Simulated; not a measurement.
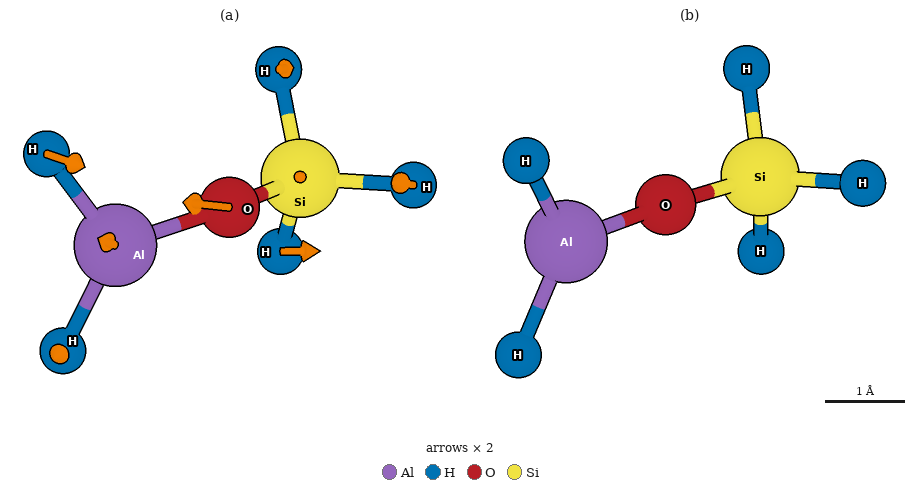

The structure of AlSiH$_{5}$O before (left) and after (right) a relaxation, at one scale. The orange arrows give the displacements, magnified 2 times.

Style: ball-and-stick. Shown from a free direction.

It is one of the separated products of a reaction.

Method: RKS PBE0-D4/def2-TZVP.

Input file:
```yaml
crystal:
  periodic: [false, false, false]
  atoms:
    - {symbol: Al, position_ang: [-1.274024, -0.444221, 0.307063]}
    - {symbol: H, position_ang: [-1.793319, -1.769350, -0.391873]}
    - {symbol: H, position_ang: [-2.286339, 0.570600, 1.007556]}
    - {symbol: O, position_ang: [0.182352, 0.236963, -0.323682]}
    - {symbol: Si, position_ang: [1.134282, 0.819064, -1.495628]}
    - {symbol: H, position_ang: [0.776954, 2.225123, -1.833782]}
    - {symbol: H, position_ang: [2.553001, 0.801444, -1.037666]}
    - {symbol: H, position_ang: [1.038530, 0.004151, -2.739165]}
basis:
  gaussian: {orbitals: def2-TZVP}
hamiltonian: {xc: pbe0, dispersion: d4}
relax: {f_tol: 0.005, max_steps: 200}
```

Command:
```bash
dft run in.yaml --threads 4 --pin off --events-out ev --progress --plain --max-ram 9574MiB
```

Describe what moved and what it gained.

The energy falls by 19.0 kJ/mol in 13 accepted moves (17 points after the start). Largest force component: 1.2 eV/Å at the start, 0.0041 eV/Å at the end. The line search rejected the trial steps at points 5, 7, 9, 16 of the run, counted from 0. The forces were under the threshold at step 14 (counted from 0), but the run went on from there. The largest move after the best rigid fit is that of O4, 0.45 Å. By element the largest moves are O 0.45 Å, H 0.40 Å, Al 0.18 Å, Si 0.07 Å. Near-neighbour distances that change, for instance: Al1–O4 1.727 → 1.682 Å, Al1–H3 1.595 → 1.579 Å, Al1–H2 1.586 → 1.579 Å, O4–Si5 1.618 → 1.623 Å. Bond angles that change, for instance: Al1–O4–Si5 154.5° → 175.9°, H2–Al1–H3 121.2° → 124.1°. Cost: 26 s on 4 threads of Arm Neoverse V1 (shared host).
